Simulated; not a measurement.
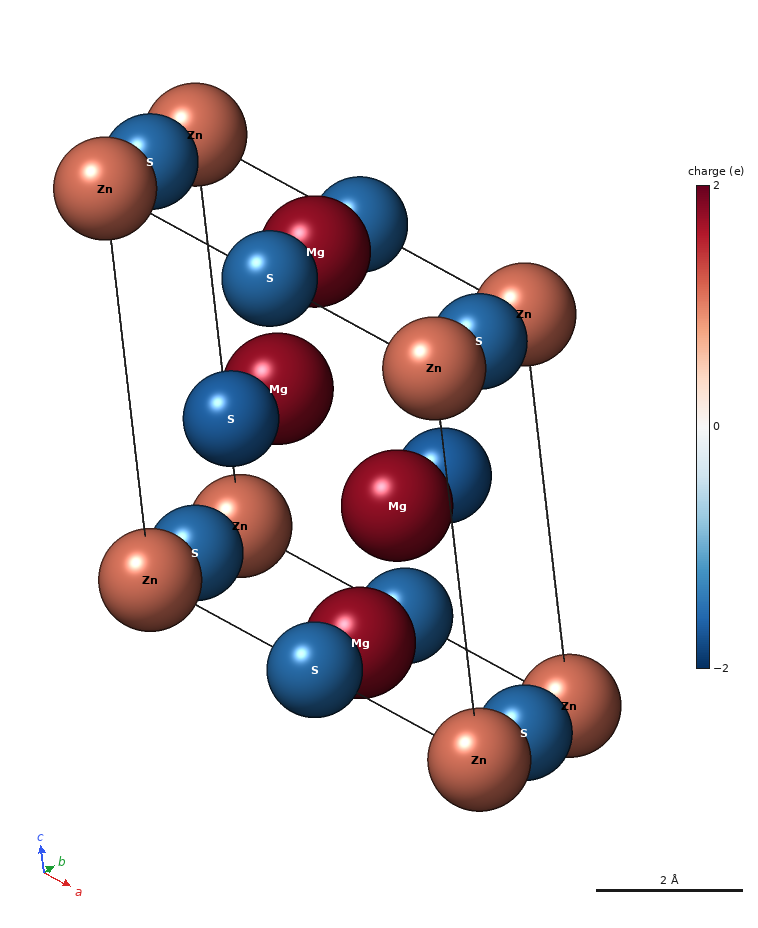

An orthographic spheres-only view of the structure, slightly off an axis. The box is the cell (the run's own, in a reduced setting); atoms on or close to its faces, edges and corners are drawn wherever they repeat. The atoms of this Mg3ZnS4 cell are coloured by their Bader charge.

Computational set-up: DFT r2SCAN, scalar-relativistic, plane waves, PAW, cutoff 500 eV, k-points about 0.21 Å⁻¹ apart, Gaussian smearing of 0.02 eV, no spin polarisation.

**Give the charges by element.**

Most positive: Mg; most negative: S. Charges: about Mg +1.7 e; Zn +1.1 e; S -1.6 to -1.5 e.

Starting structure: a structure type filled with these elements by a generator (whether the compound takes this form wasn't checked). Earlier steps of the study may have refined or changed the cell and positions. It was the input of a calculation with the program.

Timing: the r2SCAN single point behind this (8 atoms in its input) took 2.6 min of wall time on one thread of Intel Xeon 6975P-C (Granite Rapids), with a peak memory of 1.4 GiB. The host was shared, so the time is rough. The program was a development build.
